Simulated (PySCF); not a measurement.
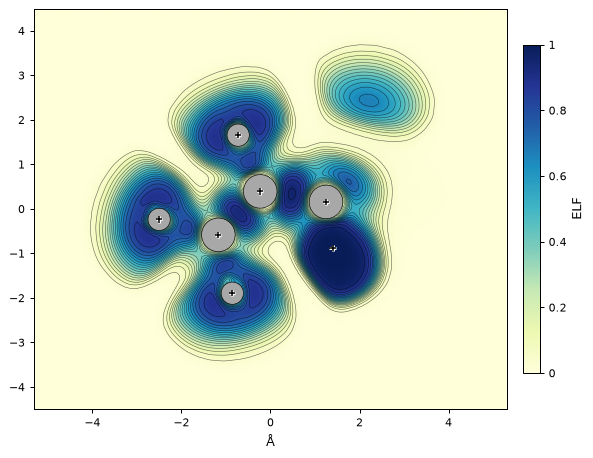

The ELF on a plane through atoms (crosses mark nuclei in the plane; grey discs cover the cores).

The calculation used PySCF 2.14.0, PBE0/pcSseg-1, SCF density, gas phase, non-relativistic.

Candidates:
A. C3H2F3O3S (charge −1)
B. Be4Cl4H4
C. C7H13AlClN

Question: Which system is this?

Answer: Candidate A: C3H2F3O3S on the plane of atoms C6, C5 and H12, which holds C, F and H. C–F (1.35 Å): the ELF peaks at about 0.85 between the atoms: a shared but strongly polarised pair. C–C (1.37 Å): the ELF peaks at about 0.95 between the atoms; a covalent bond.

Cost: 3 timed runs behind this (PBE0/pcSseg-1 NMR shielding; inputs of 12 to 23 atoms) needed 24 to 93 s of wall time each, on one thread of Arm Neoverse N1 or Arm Neoverse V1. The hosts were shared with other jobs, which can slow a run.
